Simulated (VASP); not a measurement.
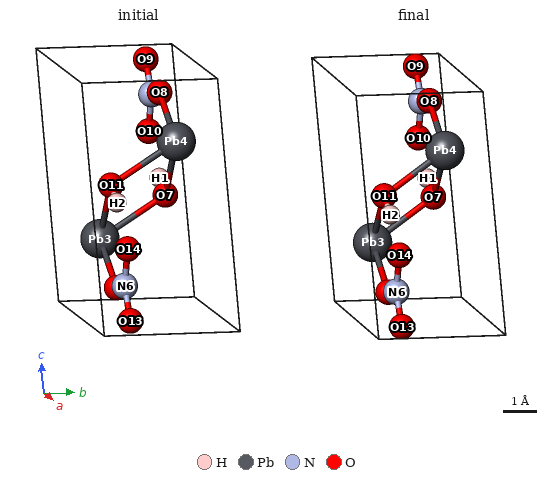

The structure of a crystal of HPbNO4 (a generated structure, set up in P2_1/m) before (left) and after (right) a relaxation, at one scale.

A ball-and-stick model of the cell of the calculation, seen slightly off an axis.

The run lets cell and atoms move.

Level of theory: Kohn-Sham DFT of a periodic cell, LDA, VASP PAW LDA potentials, recommended (VASP).

Input
```
SYSTEM = HPbNO4
ALGO = Normal
EDIFF = 1E-6
EDIFFG = -0.02
ENCUT = 600
GGA = CA
IBRION = 2
ISIF = 3
ISMEAR = -1
KPAR = 4
LASPH = .TRUE.
LCHARG = .FALSE.
LREAL = .FALSE.
LWAVE = .FALSE.
NELM = 80
NSW = 60
PREC = Accurate
SIGMA = 0.05
```

Launched with:
```bash
cat potpaw_LDA.64/H/POTCAR potpaw_LDA.64/Pb_d/POTCAR potpaw_LDA.64/N/POTCAR potpaw_LDA.64/O/POTCAR > POTCAR
mpirun -np 4 vasp_std > vasp.out
```

### What changed between the two?

The relaxation stopped without meeting its thresholds, so the last structure isn't shown to be converged. The largest moves relative to the cell, 0.20 Å, are those of O atoms. By element the largest moves are O 0.20 Å, H 0.18 Å, N 0.17 Å, Pb 0.09 Å. The volume changes by −14.1 %, with a 6.859 → 6.636 Å (−3.2 %), b 4.229 → 3.949 Å (−6.6 %), c 8.026 → 7.777 Å (−3.1 %), β 115.0° → 117.2°. Among the contacts that change: O–Pb 2.741 → 2.612 Å, O–Pb 2.472 → 2.386 Å, O–Pb 2.506 → 2.427 Å, O–Pb 2.734 → 2.659 Å. Among the angles between lasting bonds that change: Pb–O–Pb 117.6° → 111.7°, O–Pb–O 117.6° → 111.7°, H–O–Pb 107.1° → 109.9°. The space group stays P2_1/m (No. 11). After 59 geometry steps the energy has fallen by 34.0 meV per atom. Largest force component: 0.58 eV/Å at the start, 0.11 eV/Å at the end. Pressure: −4.83 GPa at the start and 0.03 GPa at the end. At step 1 the optimiser overshot: the energy rose above the start, and later steps came back. The volume changes by over a tenth within one run on a fixed set of plane waves, so the end point should be relaxed again from the new cell.

Run time: the LDA cell relaxation behind this (14 atoms in its input) lasted 90 min of wall time on 4 MPI ranks of Intel Xeon Platinum 8375C (Ice Lake). The host was shared, so the time is rough.
